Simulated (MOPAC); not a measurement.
# PM6-D3 run of NSF3 (thiazyl trifluoride)

Aim: the vertical ionisation energy of NSF3 (thiazyl trifluoride) at PM6-D3, from 2 runs. 

The calculation is run with MOPAC 23.2.5.

## (1) The structure to begin with

NSF3: 5 atoms, total charge 0, spin state singlet. As SMILES, `N#S(F)(F)F`. Geometry: optimised at PM6-D3.

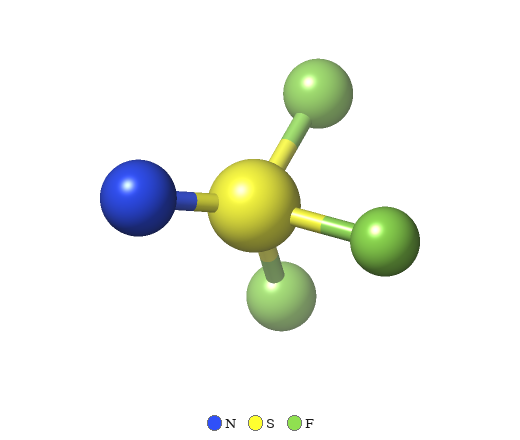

The structure, seen from a chosen angle (nitrogen blue, sulfur yellow, fluorine green).

## (2) The harmonic vibrations at PM6-D3

Contents of run.mop:

```
PM6-D3 FORCE THERMO(200,600,200) AUX(PRECISION=9) THREADS=1
F3NS
N#S(F)(F)F
N -0.353146 1 -0.003128 1 1.631895 1
S -0.052589 1 0.003734 1 0.258480 1
F 1.014456 1 -0.903009 1 -0.437174 1
F -1.066541 1 -0.310114 1 -0.889608 1
F 0.473630 1 1.237683 1 -0.544759 1
```

On the command line:

```console
$ mopac run.mop
```

run.out:

```text
MOPAC v23.2.5
PM6-D3 CALCULATION RESULTS
[...]
           Empirical Formula: N S F3  =     5 atoms
      MOLECULAR POINT GROUP   :   C3v
[...]
 DIPOLE           X         Y         Z       TOTAL
 POINT-CHG.     0.570     0.000     0.000     0.570
 HYBRID         1.249    -0.000    -0.000     1.249
 SUM            1.819     0.000     0.000     1.819
          GRADIENT NORM =   0.01327
[...]
          ZERO POINT ENERGY       7.258 KCAL/MOL
[...]
 FREQUENCY           270.46         S 2 -- F 5         +28.4% ( 43.9%)      0.0%
[...]
 FREQUENCY           378.25         N 1 -- S 2         +39.0% ( 82.2%)      0.0%
[...]
 FREQUENCY           392.05         S 2 -- F 4         +30.5% (105.0%)      0.7%
[...]
 FREQUENCY           622.28         S 2 -- F 5         +40.5% ( 84.3%)     84.9%
[...]
 FREQUENCY           686.92         S 2 -- F 3         +31.1% ( 73.1%)     83.2%
[...]
 FREQUENCY          1456.16         N 1 -- S 2         +71.4% ( 99.8%)    100.0%
[...]
   TEMP. (K)   PARTITION FUNCTION   H.O.F.    ENTHALPY  HEAT CAPACITY ENTROPY
                                   KCAL/MOL   CAL/MOLE    CAL/K/MOL  CAL/K/MOL
 298.00  VIB.     0.3618D+01                  1451.8998    10.8831     7.4276
         ROT.     0.2716D+05                   888.2803     2.9808    23.2695
         INT.     0.9828D+05                  2340.1801    13.8639    30.6971
         TRA.     0.1012D+28                  1480.4672     4.9680    39.8057
         TOT.                      -75.928    3820.6473    18.8319    70.5027
 200.00  VIB.     0.1709D+01                   536.3883     7.4948     3.7471
         ROT.     0.1494D+05                   596.1613     2.9808    22.0808
[...]
           FORCE CONSTANT IN CARTESIAN COORDINATES (Millidynes/A)
    ATOM   CHEMICAL       X               Y               Z
   NUMBER   SYMBOL  FORCE CONSTANT  FORCE CONSTANT  FORCE CONSTANT
      1       N       12.114988        0.512093        0.512093
      2       S       15.551663        3.827897        3.827897
      3       F        1.289096        2.495367        0.440450
      4       F        1.289154        0.954170        1.981590
      5       F        1.289133        0.954142        1.981639
[...]
 * JOB ENDED NORMALLY *
[...]
```

It took 0.1 s on 1 thread of Arm Neoverse N1, shared host.

## (3) The doublet cation: a single-point energy at PM6-D3

Contents of calc.mop:

```
PM6-D3 UHF CHARGE=1 DISP DOUBLET 1SCF AUX(PRECISION=6) T=10M THREADS=1
PM6-D3 energy

N     -0.353146 +1    -0.003128 +1     1.631895 +1
S     -0.052589 +1     0.003734 +1     0.258480 +1
F      1.014456 +1    -0.903009 +1    -0.437174 +1
F     -1.066541 +1    -0.310114 +1    -0.889608 +1
F      0.473630 +1     1.237683 +1    -0.544759 +1
```

On the command line:

```console
$ mopac calc.mop
```

calc.out:

```text
MOPAC v23.2.5
PM6-D3 CALCULATION RESULTS
[...]
           Empirical Formula: N S F3  =     5 atoms
      MOLECULAR POINT GROUP   :   C3v
[...]
     SCF FIELD WAS ACHIEVED
[...]
                              SUM =        175.57870 KCAL/MOL = FINAL HEAT OF FORMATION
          TOTAL ENERGY            =      -1753.75853 EV
          ELECTRONIC ENERGY       =      -4253.42872 EV
          CORE-CORE REPULSION     =       2499.67018 EV
          COSMO AREA              =         95.50 SQUARE ANGSTROMS
          COSMO VOLUME            =         78.90 CUBIC ANGSTROMS
          IONIZATION POTENTIAL    =         18.877572 EV
          ALPHA SOMO LUMO (EV)    =        -19.745 -8.095
          BETA  SOMO LUMO (EV)    =        -18.878-10.237
          NO. OF ALPHA ELECTRONS  =         16
          NO. OF BETA  ELECTRONS  =         15
          MOLECULAR WEIGHT        =        103.0619         POINT GROUP:  C3v
[...]
                             CARTESIAN COORDINATES
   1    N       -0.353146000    -0.003128000     1.631895000
   2    S       -0.052589000     0.003734000     0.258480000
   3    F        1.014456000    -0.903009000    -0.437174000
   4    F       -1.066541000    -0.310114000    -0.889608000
   5    F        0.473630000     1.237683000    -0.544759000
           Empirical Formula: N S F3  =     5 atoms
      MOLECULAR POINT GROUP   :   C3v
[...]
              NET ATOMIC CHARGES AND DIPOLE CONTRIBUTIONS
  ATOM NO.   TYPE          CHARGE      No. of ELECS.   s-Pop       p-Pop       d-Pop
    1          N          -0.424123        5.4241     1.88907     3.53506
    2          S           2.213894        3.7861     1.33772     1.98458     0.46381
    3          F          -0.287527        7.2875     1.97754     5.30998
    4          F          -0.256511        7.2565     1.97759     5.27892
    5          F          -0.245732        7.2457     1.97761     5.26812
 DIPOLE           X         Y         Z       TOTAL
 POINT-CHG.    -0.550     0.189     1.973     2.057
 HYBRID         0.186    -0.065    -0.669     0.697
 SUM           -0.364     0.124     1.304     1.360
[...]
                    (S**2)  =    0.767332
[...]
 * JOB ENDED NORMALLY *
[...]
```

Wall time 0.04 s (1 thread of Arm Neoverse N1, shared host).

## (4) Outcome

Level: PM6-D3.

| quantity | value |
| --- | --- |
| run 2, PM6-D3: heat of formation | -75.9 kcal/mol |
| run 2, PM6-D3: lowest harmonic wavenumber | 270 cm⁻¹ |
| run 2, PM6-D3: highest harmonic wavenumber | 1456 cm⁻¹ |
| run 2, PM6-D3: zero-point energy | 30.4 kJ/mol |
| doublet cation: total energy | -64.44944 Eh |
| doublet cation: HOMO energy (α spin) | -19.75 eV |
| doublet cation: dispersion energy | -3.07 kJ/mol |
| doublet cation: heat of formation | 175.6 kcal/mol |
| doublet cation: ⟨S²⟩ | 0.767 |
| vertical ionisation energy (to the doublet cation) | 10.906 eV |

In words: The vertical ionisation energy comes to 10.91 eV (252 kcal/mol). All 9 modes are real, so the shape is a minimum at this level.
